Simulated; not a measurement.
# Atomic motion in the optical modes of KLuS₂

KLuS₂ (space group P4̄m2, No. 115). Drawn are three of the zone-centre modes. The arrows give direction and relative size of each atom's displacement. Modes computed with PBEsol by linear response (a plane-wave cutoff of 420 eV and 6 × 6 × 4 k-points), at the computed lattice constants.

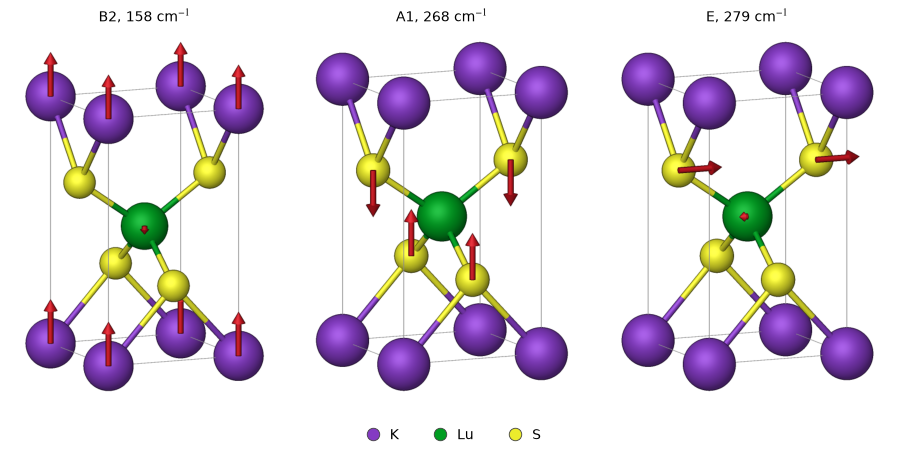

- The B2 mode at 158 cm⁻¹: K has 85 % of the kinetic energy. It absorbs infrared light.
- The A1 mode at 268 cm⁻¹: the K atom and the Lu atom stay at rest and the S atoms move. It absorbs no infrared light.
- The E mode at 279 cm⁻¹ is twofold, so the motion can also point elsewhere; in it only Lu and S atoms move.
- For polar vibrations these are the transverse frequencies; the longitudinal partner, which the crystal's own electric field lifts, lies higher.

This is a hypothetical crystal: its structure was drawn up for calculations, not measured.

Measured cost: 2.4 min on 2 threads of Intel Xeon Platinum 8488C (Sapphire Rapids), shared host (DFPT phonons, PBEsol, KLuS2, 4 atoms, k-mesh 6×6×4, cutoff 420 eV).
